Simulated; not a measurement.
# C2H5AlO2: molecular dynamics, part 2 of 2

The plan is to follow the molecule's vibrations and see whether its bonds hold. The start is relaxed first. Runs: 400 steps of 0.25 fs under a Langevin thermostat at 300 K; 400 steps of 0.25 fs at constant energy, with velocities drawn for 1000 K. SMILES of the start: C=C[O][AlH][OH].

RKS BHLYP-D4/6-31G*.

**10. More of the same log: dynamics from the start**

The log, continued, shortened:

```text
md step    80: t =    20.00 fs  T =   617.0 K  F+E_penalty+E_count = -12844.17650290 eV  E_kin = 0.638060 eV  conserved = -12843.53844320 eV  (15 SCF iters)
[...]
md step   106: t =    26.50 fs  T =   401.5 K  F+E_penalty+E_count = -12843.95309171 eV  E_kin = 0.415232 eV  conserved = -12843.53785973 eV  (16 SCF iters)
[...]
md step   132: t =    33.00 fs  T =   296.6 K  F+E_penalty+E_count = -12843.84361184 eV  E_kin = 0.306720 eV  conserved = -12843.53689215 eV  (16 SCF iters)
[...]
md step   158: t =    39.50 fs  T =   341.1 K  F+E_penalty+E_count = -12843.89020370 eV  E_kin = 0.352750 eV  conserved = -12843.53745401 eV  (16 SCF iters)
[...]
md step   183: t =    45.75 fs  T =   547.4 K  F+E_penalty+E_count = -12844.10474261 eV  E_kin = 0.566083 eV  conserved = -12843.53865938 eV  (22 SCF iters)
md step   184: t =    46.00 fs  T =   555.0 K  F+E_penalty+E_count = -12844.11254789 eV  E_kin = 0.573913 eV  conserved = -12843.53863503 eV  (22 SCF iters)
```

**11. The output, continued: dynamics from the start**

Output, continued, shortened:

```text
md step   185: t =    46.25 fs  T =   551.4 K  F+E_penalty+E_count = -12844.10877826 eV  E_kin = 0.570206 eV  conserved = -12843.53857185 eV  (22 SCF iters)
[...]
md step   206: t =    51.50 fs  T =   685.7 K  F+E_penalty+E_count = -12844.24808260 eV  E_kin = 0.709089 eV  conserved = -12843.53899344 eV  (23 SCF iters)
[...]
md step   227: t =    56.75 fs  T =   596.7 K  F+E_penalty+E_count = -12844.15526843 eV  E_kin = 0.617058 eV  conserved = -12843.53821070 eV  (15 SCF iters)
[...]
md step   248: t =    62.00 fs  T =   723.0 K  F+E_penalty+E_count = -12844.28656529 eV  E_kin = 0.747679 eV  conserved = -12843.53888613 eV  (23 SCF iters)
[...]
md step   399: t =    99.75 fs  T =   230.2 K  F+E_penalty+E_count = -12843.77546739 eV  E_kin = 0.238062 eV  conserved = -12843.53740558 eV  (16 SCF iters)
[...]
Atom 1 at     0.148889    -1.334694     0.361336 Å, force    -1.746343     1.338921    -0.867986 eV/Å
Atom 2 at     0.641027    -0.230520    -0.312038 Å, force    -0.230297    -1.556282     0.637550 eV/Å
Atom 3 at     0.343183     1.406497    -0.353262 Å, force    -0.157542     3.151081    -0.009522 eV/Å
Atom 4 at     1.308366     2.833368    -0.781037 Å, force    -1.706270    -2.052785     0.894291 eV/Å
Atom 5 at    -1.369835    -2.663670     1.198763 Å, force     0.785703     2.582308    -1.156349 eV/Å
Atom 6 at    -2.021958    -0.900942     0.568900 Å, force     2.150882    -1.609230     0.157738 eV/Å
Atom 7 at     0.920535    -2.011044     0.504899 Å, force     1.183458    -1.301930     0.415762 eV/Å
Atom 8 at    -1.078491     1.909874     0.172912 Å, force     0.391162    -0.210150    -0.138375 eV/Å
Atom 9 at     2.033510     3.005830    -1.348293 Å, force     0.759884    -0.142441    -0.488547 eV/Å
Dipole moment:     0.239232    -0.208072    -0.155398 e Å
Checks for a lower state left out: stability, starts, cluster_reference, orbital_swaps, neighbouring_geometries, increment
```

Wall time 17 min (2 threads of Arm Neoverse N1, shared host); peak memory 0.19 GiB.

**12. The trajectory**

One step in 29; energies are changes from step 0:

| time (fs) | T (K) | potential energy change (meV/atom) | total energy change (meV/atom) |
| --- | --- | --- | --- |
| 0.0 | 1000 | 0.0 | 0.00 |
| 7.2 | 368 | 65.5 | 0.22 |
| 14.5 | 719 | 29.1 | 0.05 |
| 21.8 | 505 | 51.3 | 0.10 |
| 29.0 | 292 | 73.4 | 0.19 |
| 36.2 | 498 | 52.0 | 0.12 |
| 43.5 | 245 | 78.3 | 0.25 |
| 50.8 | 634 | 37.9 | 0.07 |
| 58.0 | 450 | 57.0 | 0.17 |
| 65.2 | 610 | 40.5 | 0.13 |
| 72.5 | 749 | 26.0 | 0.03 |
| 79.8 | 491 | 52.9 | 0.19 |
| 87.0 | 592 | 42.2 | 0.08 |
| 94.2 | 388 | 63.5 | 0.18 |
| 100.0 | 216 | 81.3 | 0.19 |

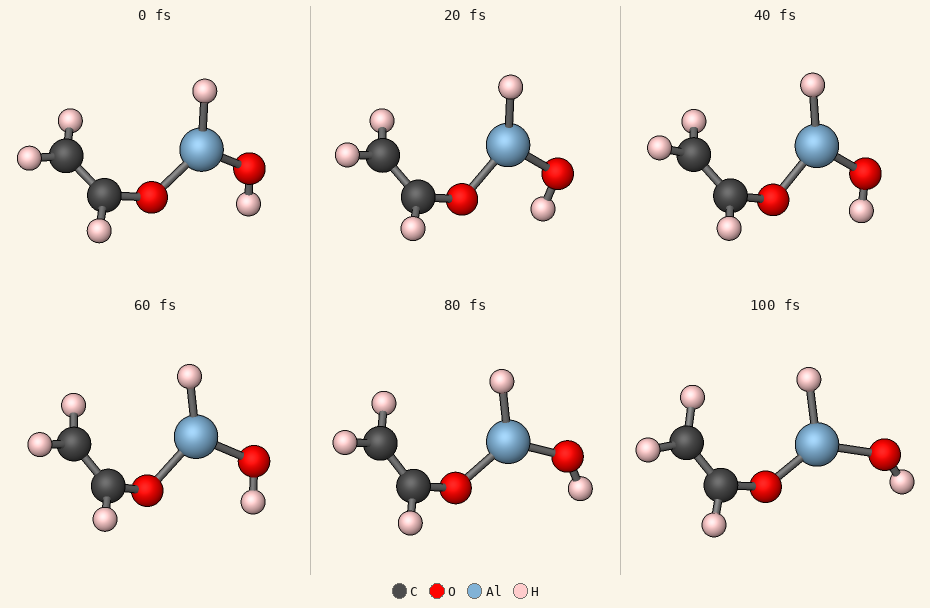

Six frames of the run, seen from a chosen angle. Sticks join atoms within a bonding distance in each frame.

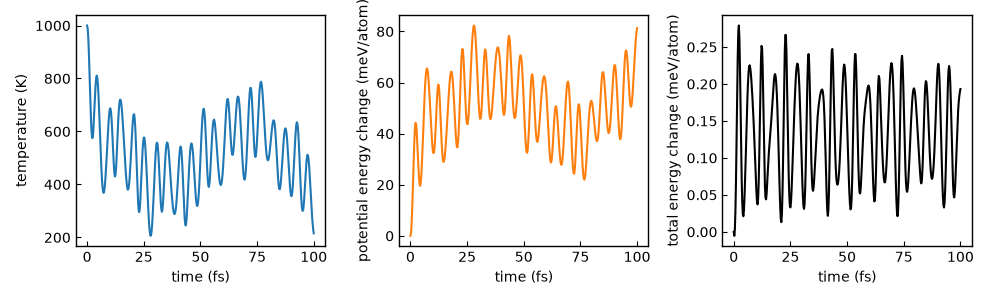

Traces against time; each panel has its own scale.

**13. Positions and forces**

Positions (Å) and forces (eV/Å):

```xyz
10
time_fs=12.5 T=434 dE=0.5882
C    -1.068   -1.525    0.373    4.386    4.371   -1.802
C     0.242   -1.219    0.388   -0.036   -0.920    0.096
O     0.782   -0.143   -0.257   -0.878   -0.098    0.890
Al    0.232    1.511   -0.092    0.291   -1.697    0.555
O     1.230    2.441   -1.027    0.856    0.328   -1.360
H    -1.492   -2.319    0.728   -2.025   -4.627    2.411
H    -1.676   -0.867   -0.160   -1.126    0.921   -0.801
H     1.005   -1.877    0.884   -0.902    0.856   -0.608
H    -0.805    1.997    0.912   -0.456    0.197    0.275
H     1.735    1.859   -1.618   -0.109    0.669    0.343
10
time_fs=25.0 T=577 dE=0.4378
C    -1.013   -1.420    0.367    0.021   -1.948    1.620
C     0.271   -1.167    0.351    0.636   -0.195    0.378
O     0.764   -0.131   -0.310    0.619    0.469   -0.180
Al    0.158    1.455   -0.060    2.101    0.874   -1.322
O     1.302    2.397   -1.018   -1.800    0.119    1.206
H    -1.268   -2.227    1.038   -0.644    0.000   -0.349
H    -1.757   -0.909   -0.176   -0.606    0.506   -0.487
H     1.006   -1.774    0.920   -0.621    0.529   -0.561
H    -0.944    1.972    0.900   -0.074    0.018   -0.041
H     1.851    1.860   -1.570    0.366   -0.373   -0.263
10
time_fs=37.5 T=346 dE=0.6777
C    -1.012   -1.430    0.437   -2.745   -1.103    0.623
C     0.271   -1.123    0.329   -0.327   -0.250    0.247
O     0.783   -0.092   -0.375   -0.376   -1.861    0.228
Al    0.175    1.440   -0.082   -0.429    1.062    0.028
O     1.269    2.351   -0.955    1.052    0.856   -0.784
H    -1.516   -2.257    1.143    1.889    2.110   -1.951
H    -1.755   -0.868   -0.185    0.774   -0.615    0.794
H     1.011   -1.667    0.851    0.652   -0.565    0.487
H    -1.084    1.934    0.743    0.388   -0.117   -0.201
H     1.993    1.873   -1.399   -0.878    0.483    0.528
10
time_fs=50.0 T=495 dE=0.5236
C    -1.028   -1.416    0.474   -1.751   -1.588    0.654
C     0.261   -1.156    0.367   -0.788    1.184   -1.590
O     0.776   -0.166   -0.419   -0.624    0.328    1.103
Al    0.193    1.456   -0.117   -0.842   -1.347    0.141
O     1.262    2.421   -0.917    0.283    1.634   -0.227
H    -1.292   -2.361    1.092    0.120    2.173   -1.220
H    -1.847   -0.832   -0.065    1.440   -1.140    0.976
H     0.993   -1.729    0.840    0.995   -0.896    0.717
H    -1.143    1.901    0.596    0.344   -0.086   -0.068
H     2.011    1.913   -1.175    0.822   -0.262   -0.486
10
time_fs=62.5 T=697 dE=0.3139
C    -1.040   -1.458    0.532    0.339    1.724   -1.338
C     0.245   -1.206    0.352   -0.227   -0.892    0.577
O     0.729   -0.214   -0.392    0.205    1.067   -0.060
Al    0.193    1.422   -0.159    1.958    0.892   -1.392
O     1.318    2.583   -0.910   -0.111   -1.845    0.484
H    -1.344   -2.218    1.136   -0.678   -2.064    1.575
H    -1.826   -0.882    0.071    0.097    0.099   -0.127
H     0.989   -1.842    0.840   -0.096    0.337   -0.309
H    -1.097    1.866    0.552   -0.190    0.081    0.144
H     2.156    2.178   -1.238   -1.299    0.602    0.445
10
time_fs=75.0 T=571 dE=0.4450
C    -1.087   -1.522    0.607    4.130    0.956   -1.100
C     0.206   -1.294    0.360    1.236    0.534    0.190
O     0.691   -0.200   -0.359   -0.507   -1.821    0.471
Al    0.269    1.434   -0.257    0.275    0.321    0.171
O     1.287    2.647   -0.835   -1.244    0.046    0.598
H    -1.422   -2.245    1.217   -0.883   -2.634    1.884
H    -1.757   -0.919    0.155   -2.299    1.909   -1.234
H     1.077   -1.904    0.740   -1.472    0.681   -0.406
H    -0.987    1.845    0.517   -0.418    0.202    0.143
H     2.074    2.567   -1.323    1.183   -0.195   -0.717
10
time_fs=87.5 T=612 dE=0.4021
C    -1.081   -1.551    0.642   -0.589   -2.383    1.254
C     0.172   -1.294    0.361    0.450   -1.192    0.409
O     0.638   -0.267   -0.313    0.967    2.147   -0.878
Al    0.336    1.446   -0.335   -1.467   -1.746    1.329
O     1.260    2.720   -0.776    2.090    1.022   -1.662
H    -1.258   -2.546    1.151   -0.060    1.672   -0.637
H    -1.911   -0.928    0.413   -0.419    0.306   -0.215
H     0.921   -2.031    0.679   -0.103    0.528   -0.327
H    -0.971    1.922    0.397    0.019   -0.122   -0.135
H     2.008    2.848   -1.388   -0.888   -0.231    0.862
10
time_fs=100.0 T=216 dE=0.8131
C    -1.117   -1.626    0.703   -1.431   -0.200    0.555
C     0.149   -1.335    0.361   -1.746    1.339   -0.868
O     0.641   -0.231   -0.312   -0.230   -1.556    0.637
Al    0.343    1.407   -0.353   -0.158    3.151   -0.009
O     1.308    2.833   -0.781   -1.706   -2.053    0.894
H    -1.370   -2.664    1.199    0.786    2.582   -1.156
H    -2.022   -0.901    0.569    2.151   -1.609    0.158
H     0.920   -2.011    0.505    1.183   -1.302    0.416
H    -1.079    1.910    0.173    0.391   -0.210   -0.138
H     2.034    3.006   -1.348    0.760   -0.142   -0.488
```

Reading of run 2. The temperature starts at 1000 K and averages 541 K in the second half, where it ranges from 216 to 788 K; a mean near half the start is what vibrations about a minimum give, since they share energy equally between motion and strain. The total energy strays from its start by at most 0.28 meV/atom, 0.5 % of the mean kinetic energy, which is good for a step of 0.25 fs. No bond forms or breaks.

**14. Results**

What follows sums up all 2 parts.

| quantity | value |
| --- | --- |
| relaxation of the start | 17 moves, 0.964 eV lower |
| run 1: length | 400 steps of 0.25 fs |
| run 1: temperature, first and last step | 270 and 118 K |
| run 1: temperature, second half | mean 156 K, from 112 to 215 K |
| run 1: potential energy, second half | +18 meV/atom from this run's first step |
| run 1: bonds formed or broken | 0 |
| run 2: length | 400 steps of 0.25 fs |
| run 2: temperature, first and last step | 1000 and 216 K |
| run 2: temperature, second half | mean 541 K, from 216 to 788 K |
| run 2: potential energy, second half | +48 meV/atom from this run's first step |
| run 2: largest change of the total energy | 0.28 meV/atom |
| run 2: bonds formed or broken | 0 |

Mean temperatures of the second halves: 156 K, 541 K. No bond formed or broke in any run. 100 fs on 10 atoms is far too short and small for converged averages. The nuclei move classically, without zero-point motion, which matters most for hydrogen.
